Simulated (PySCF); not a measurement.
# TlCl (SMILES [Cl][Tl]): levels of theory compared

We compute a comparison of 6 runs (B3LYP/def2-TZVPP, M06-2X/def2-TZVPP, PBE0/def2-TZVPP, r2SCAN/def2-TZVPP, wB97X/def2-TZVPP, SCS-MP2/def2-TZVPP) of TlCl. Input form: a Python script.

The results are computed with PySCF 2.14.0.

2 further runs of the same task are left out: 2 set aside as unsound or not needed.

## (1) Starting point

TlCl has 2 atoms, charge 0, and is taken as a singlet. SMILES: `[Cl][Tl]`. Geometry: the measured bond length.

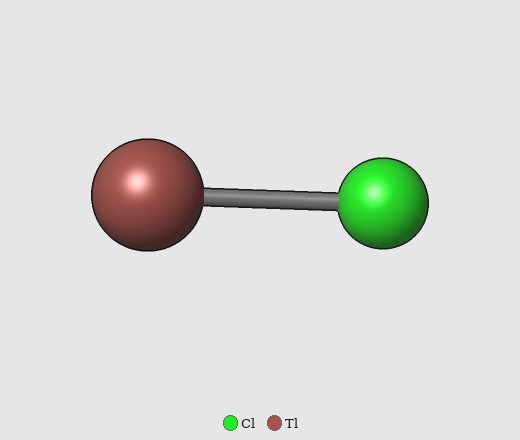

Viewed from a chosen angle; chlorine green, thallium brown.

## (2) A single-point energy at B3LYP/def2-TZVPP (core potential) (run 1)

Input file start.xyz:

```xyz
2
ClTl
Cl     0.000000     0.000000     0.000000
Tl     0.000000     0.000000     2.484826
```

Input file run.py:

```python
# TlCl
from pyscf import gto, dft

mol = gto.M(
    atom='start.xyz',
    spin=0,
    ecp={'Tl': 'def2-svp'},
    max_memory=1860,
    verbose=3,
    basis='def2-tzvpp',
)

mf = dft.RKS(mol, xc='b3lyp')
mf.grids.level = 5
mf.conv_tol = 1e-10
mf.kernel()
if not mf.converged:
    mf = mf.newton().run(mf.mo_coeff, mf.mo_occ)

energy = mf.e_tot
print(f'total energy: {energy:.8f} hartree')
```

Command:

```bash
$ OMP_NUM_THREADS=1 python run.py
```

Standard output:

```text
converged SCF energy = -632.89188751704
total energy: -632.89188752 hartree
```

It took 8.4 s on 1 thread of Arm Neoverse V1, shared host; peak memory 0.43 GiB.

## (3) A single-point energy at M06-2X/def2-TZVPP (core potential) (run 2)

Input file input.py:

```python
from pyscf import gto, dft

mol = gto.M(
    atom=[
    ('Cl', (0.000000, 0.000000, 0.000000)),
    ('Tl', (0.000000, 0.000000, 2.484826)),
],
    ecp={'Tl': 'def2-svp'},
    spin=0,
    verbose=3,
    max_memory=1860,
    basis='def2-tzvpp',
)

mf = dft.RKS(mol)
mf.xc = 'm06-2x'
mf.grids.level = 5
mf.conv_tol = 1e-10
mf.kernel()
if not mf.converged:
    mf = mf.newton().run(mf.mo_coeff, mf.mo_occ)

etot = mf.e_tot
print('E = %.10f Eh' % etot)
```

Command:

```bash
$ OMP_NUM_THREADS=1 python input.py
```

Standard output:

```text
converged SCF energy = -632.67756191764
E = -632.6775619176 Eh
```

It took 14 s on 1 thread of Arm Neoverse V1, shared host; peak memory 0.49 GiB.

Runs 3 to 4 aren't shown in full; the table further down has their settings and results.

## (4) The energy at wB97X/def2-TZVPP (core potential) (run 5)

Input file mol.xyz:

```xyz
2
ClTl
Cl     0.000000     0.000000     0.000000
Tl     0.000000     0.000000     2.484826
```

Input file run.py:

```python
from pyscf import gto, dft

mol = gto.Mole()
mol.atom = 'mol.xyz'
mol.verbose = 3
mol.ecp = {'Tl': 'def2-svp'}
mol.spin = 0
mol.basis = 'def2-tzvpp'
mol.max_memory = 1860
mol.build()

calc0 = dft.RKS(mol)
calc0.xc = 'wb97x'
calc0.grids.level = 5
calc0.conv_tol = 1e-10
calc0.kernel()
if not calc0.converged:
    calc0 = calc0.newton().run(calc0.mo_coeff, calc0.mo_occ)

energy = calc0.e_tot
print(f'total energy: {energy:.8f} hartree')
```

Command:

```bash
$ OMP_NUM_THREADS=1 python run.py
```

Standard output:

```text
converged SCF energy = -632.84042560601
total energy: -632.84042561 hartree
```

Run time: 15 s. Hardware: 1 thread of Arm Neoverse V1, shared host; peak memory 0.43 GiB.

## (5) A single-point energy at SCS-MP2/def2-TZVPP (core potential) (run 6)

Input file job.py:

```python
from pyscf import gto, scf, mp

mol = gto.M(
    atom='''
Cl       0.000000       0.000000       0.000000
Tl       0.000000       0.000000       2.484826
''',
    max_memory=1860,
    ecp={'Tl': 'def2-svp'},
    basis='def2-tzvpp',
    verbose=4,
)

mf = scf.RHF(mol)
mf.conv_tol = 1e-10
mf.kernel()
if not mf.converged:
    mf = mf.newton().run(mf.mo_coeff, mf.mo_occ)

pt = mp.MP2(mf, frozen=9).run()
e_final = mf.e_tot + 1.2 * pt.e_corr_os + pt.e_corr_ss / 3
print('E(%s) = %.9f' % ('SCS-MP2', e_final))
```

Command:

```bash
$ OMP_NUM_THREADS=1 python job.py
```

Standard output:

```text
PySCF version 2.14.0

[INPUT] num. atoms = 2
[INPUT] num. electrons = 38
[INPUT] charge = 0
[INPUT] spin (= nelec alpha-beta = 2S) = 0
[INPUT] symmetry False subgroup None
[INPUT] Mole.unit = angstrom
[INPUT] Symbol           X                Y                Z      unit          X                Y                Z       unit  Magmom
[INPUT]  1 Cl     0.000000000000   0.000000000000   0.000000000000 AA    0.000000000000   0.000000000000   0.000000000000 Bohr   0.0
[INPUT]  2 Tl     0.000000000000   0.000000000000   2.484826000000 AA    0.000000000000   0.000000000000   4.695640607199 Bohr   0.0

nuclear repulsion = 76.0279650560804
number of shells = 30
number of NR pGTOs = 154
number of NR cGTOs = 92
basis = def2-tzvpp
ecp = {'Tl': 'def2-svp'}

******** <class 'pyscf.scf.hf.RHF'> ********
method = RHF
initial guess = minao
damping factor = 0
level_shift factor = 0
DIIS = <class 'pyscf.scf.diis.CDIIS'>
diis_start_cycle = 1
diis_space = 8
diis_damp = 0
SCF conv_tol = 1e-10
SCF conv_tol_grad = None
SCF max_cycles = 50
direct_scf = True
direct_scf_tol = 1e-13
Set gradient conv threshold to 1e-05
Initial guess from minao.
init E= -600.261452745049
  HOMO = -0.668299582192245  LUMO = -0.341042596113038  gap/eV = 8.90512
cycle= 1 E= -630.872291675128  delta_E= -30.6  |g|=  1.5  |ddm|=  9.4
  HOMO = -0.274195225052268  LUMO = 0.0446751814296903  gap/eV = 8.67691
cycle= 2 E= -631.069374134387  delta_E= -0.197  |g|= 0.514  |ddm|= 2.61
  HOMO = -0.362231768081306  LUMO = 0.0125336382037513  gap/eV = 10.19789
cycle= 3 E= -631.105691689627  delta_E= -0.0363  |g|= 0.111  |ddm|= 0.692
  HOMO = -0.357190599031348  LUMO = 0.017324650365519  gap/eV = 10.19108
cycle= 4 E= -631.107802938687  delta_E= -0.00211  |g|= 0.0252  |ddm|= 0.166
  HOMO = -0.356967196065867  LUMO = 0.0171246183752574  gap/eV = 10.17956
cycle= 5 E= -631.107900508898  delta_E= -9.76e-05  |g|= 0.00423  |ddm|= 0.0204
  HOMO = -0.35745725779344  LUMO = 0.0167862554029153  gap/eV = 10.18368
cycle= 6 E= -631.107916933856  delta_E= -1.64e-05  |g|= 0.00147  |ddm|= 0.0201
  HOMO = -0.357635435348331  LUMO = 0.0168185198898736  gap/eV = 10.18941
cycle= 7 E= -631.107917907688  delta_E= -9.74e-07  |g|= 0.000407  |ddm|= 0.00352
  HOMO = -0.35758490193219  LUMO = 0.0168309570593786  gap/eV = 10.18837
cycle= 8 E= -631.107918037319  delta_E= -1.3e-07  |g|= 0.000126  |ddm|= 0.00108
  HOMO = -0.357552508873145  LUMO = 0.0168396192305103  gap/eV = 10.18773
cycle= 9 E= -631.107918055551  delta_E= -1.82e-08  |g|= 2.41e-05  |ddm|= 0.000399
  HOMO = -0.357552113178787  LUMO = 0.0168394867755734  gap/eV = 10.18771
cycle= 10 E= -631.107918056114  delta_E= -5.63e-10  |g|= 5.73e-06  |ddm|= 6.01e-05
  HOMO = -0.357551242195522  LUMO = 0.0168390934419251  gap/eV = 10.18768
cycle= 11 E= -631.107918056141  delta_E= -2.73e-11  |g|= 1.07e-06  |ddm|= 1.68e-05
  HOMO = -0.357551120057443  LUMO = 0.0168390945836562  gap/eV = 10.18768
Extra cycle  E= -631.107918056139  delta_E= 2.27e-12  |g|= 4.07e-07  |ddm|= 2.93e-06
converged SCF energy = -631.107918056139

******** <class 'pyscf.mp.mp2.RMP2'> ********
nocc = 10, nmo = 83
frozen orbitals 9
E(RMP2) = -631.659419985682  E_corr = -0.55150192954314
E(SCS-RMP2) = -631.6167128595  E_corr = -0.508794803360998
E_corr(same-spin) = -0.176547129335504
E_corr(oppo-spin) = -0.374954800207636
E(SCS-MP2) = -631.616712860
```

It took 2.4 s on 1 thread of Arm Neoverse V1, shared host; peak memory 0.21 GiB.

## (6) Overview of the runs

```csv
run,level,integration grid,frozen core orbitals,energy (Eh),dipole moment (D) of the reference,HOMO energy (eV),LUMO energy (eV),wall time
1,B3LYP/def2-TZVPP (core potential),5,–,-632.891888,4.30,-7.29,-2.03,8.4 s
2,M06-2X/def2-TZVPP (core potential),5,–,-632.677562,4.70,-8.48,-1.10,14 s
3,PBE0/def2-TZVPP (core potential),5,–,-632.657546,4.37,-7.47,-1.74,7.8 s
4,r2SCAN/def2-TZVPP (core potential),5,–,-632.859962,4.25,-6.70,-2.12,15 s
5,wB97X/def2-TZVPP (core potential),5,–,-632.840426,4.51,-9.62,-0.07,15 s
6,SCS-MP2/def2-TZVPP (core potential),–,9,-631.616713,4.64,-9.73,0.46,2.4 s
```

## (7) What came out

| quantity | value |
| --- | --- |
| run 6: total energy | -631.61671 Eh |
| run 6: dipole moment (Hartree–Fock density) | 4.64 D |
| run 6: HOMO energy (Hartree–Fock orbitals) | -9.73 eV |
| run 6: LUMO energy (Hartree–Fock orbitals) | 0.46 eV |
| run 6: HOMO–LUMO gap (Hartree–Fock orbitals) | 10.19 eV |
| run 6: correlation energy (9 core orbitals frozen) | -508.8 mEh |

What this shows: Over runs 1, 2, 3, 4, 5 the dipole moment (its size) runs from 4.25 D (r2SCAN/def2-TZVPP) to 4.70 D (M06-2X/def2-TZVPP). Over runs 1, 2, 3, 4, 5 the HOMO–LUMO gap runs from 4.57 eV (r2SCAN/def2-TZVPP) to 9.54 eV (wB97X/def2-TZVPP). Totals of different functionals can't be ranked against each other. All runs together took 62 s, the longest 15 s.
